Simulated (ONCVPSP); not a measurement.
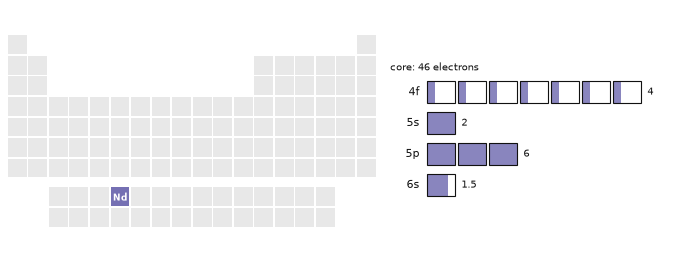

**Figure 1.** Left, the place of neodymium in the periodic table; right, the valence shells of the reference configuration: a box for each of the 2l + 1 orbitals, shaded by the share of the shell that is filled, with the electron count at the right.

# Run report: Nd, pseudopotential generation

Neodymium (Nd, Z = 60), core [Kr] 4d10, reference valence 4f4 5s2 5p6 6s1.5 (an ion of charge +0.5), valence charge 14. Level asked for: ONCV potential, PBEsol, non-relativistic, made with ONCVPSP 4.0.1.

**Input file**
```
# ATOM AND REFERENCE CONFIGURATION
# atsym  z   nc   nv     iexc    psfile
  Nd 60.00    9    4  -116133      upf
#
#   n    l    f
    1    0    2.00
    2    0    2.00
    2    1    6.00
    3    0    2.00
    3    1    6.00
    3    2   10.00
    4    0    2.00
    4    1    6.00
    4    2   10.00
    4    3    4.00
    5    0    2.00
    5    1    6.00
    6    0    1.50
#
# PSEUDOPOTENTIAL AND OPTIMIZATION
# lmax
    3
#
#   l,   rc,      ep,       ncon, nbas, qcut
    0    2.80    0.00    4    7    5.60
    1    1.95    0.00    4    8    4.30
    2    2.55    0.24    4    6    4.40
    3    1.10    0.00    4    8   12.60
#
# LOCAL POTENTIAL
# lloc, lpopt,  rc(5),   dvloc0
    4    5    0.90    4.00
#
# VANDERBILT-KLEINMAN-BYLANDER PROJECTORs
# l, nproj, debl
    0    2    3.10
    1    1    1.70
    2    2    3.60
    3    3    3.80
#
# MODEL CORE CHARGE
# icmod, fcfact, rcfact
    3    2.75    1.70
#
# LOG DERIVATIVE ANALYSIS
# epsh1, epsh2, depsh
   -3.00    5.00    0.02
#
# OUTPUT GRID
# rlmax, drl
    6.00    0.01
#
# TEST CONFIGURATIONS
# ncnf
    4
# nvcnf
#   n    l    f
    4
    4    3    4.00
    5    0    2.00
    5    1    6.00
    6    0    2.00
#
    4
    4    3    4.00
    5    0    2.00
    5    1    6.00
    6    0    1.00
#
    4
    4    3    4.00
    5    0    2.00
    5    1    6.00
    6    0    0.00
#
    5
    4    3    4.00
    5    0    2.00
    5    1    6.00
    6    0    0.00
    6    1    1.00
#
```

The log's header says scalar-relativistic, as this program prints it for non-relativistic runs too.

Hardware: 1 CPU thread, shared host.

Command:
```bash
oncvpspnr.x < Nd.dat > Nd.out
```

**Log (extracts)**
```
ONCVPSP  (Optimized Norm-Conservinng Vanderbilt PSeudopotential)
scalar-relativistic version 4.0.1

ONCVPSP  (Optimized Norm-Conservinng Vanderbilt PSeudopotential)
scalar-relativistic version 4.0.1 03/01/2019

While it is not required under the terms of the GNU GPL, it is
suggested that you cite D. R. Hamann, Phys. Rev. B 88, 085117 (2013)
in any publication utilizing these pseudopotentials.

test_data: must have ncon+3 <= nbas <= ncon+5, l=   2
 for nproj=2
ERROR: test_data found   1 ERROR; stopping
```

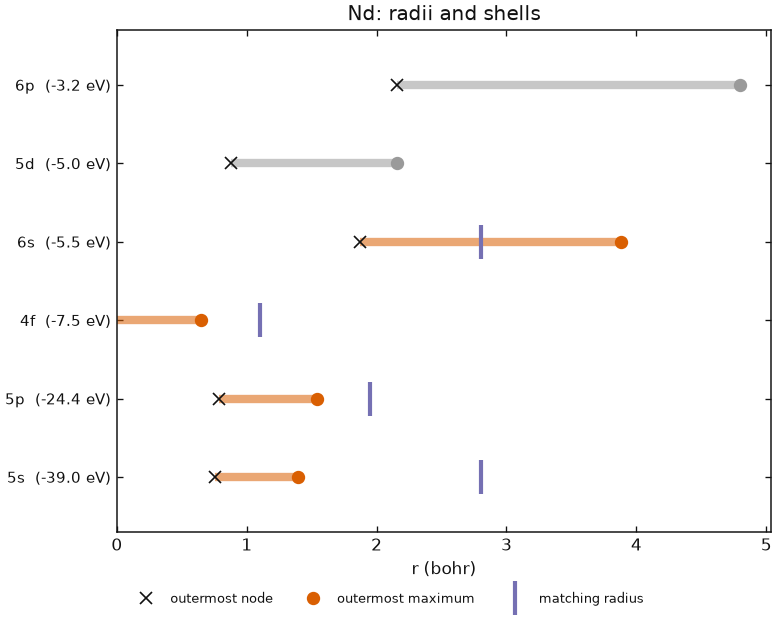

**Figure 2.** Outer shells of the all-electron reference atom: each bar runs from the outermost node (or the nucleus) to the outermost maximum of u(r); the tick is the radius chosen for the pseudo-wave. Shells without a tick have no pseudo-wave of their own. Levels, nodes and maxima are from ld1.x, non-relativistic.

- Radii against the shells: 5s: 2.80 bohr, outside the maximum; 5p: 1.95 bohr, outside the maximum; 4f: 1.10 bohr, outside the maximum; 6s: 2.80 bohr, between node and maximum.

**Outcome**

```
quantity                   value
 outcome  refused by the program
```

**Diagnosis**

The generator stopped with the message “test_data: must have ncon+3 <= nbas <= ncon+5, l= 2”. In words: the input breaks a rule of the program on the basis size: nbas must lie between ncon + 3 and ncon + 5.

Cost: the ONCVPSP run behind this lasted 0.01 s of wall time on one thread (processor not recorded).
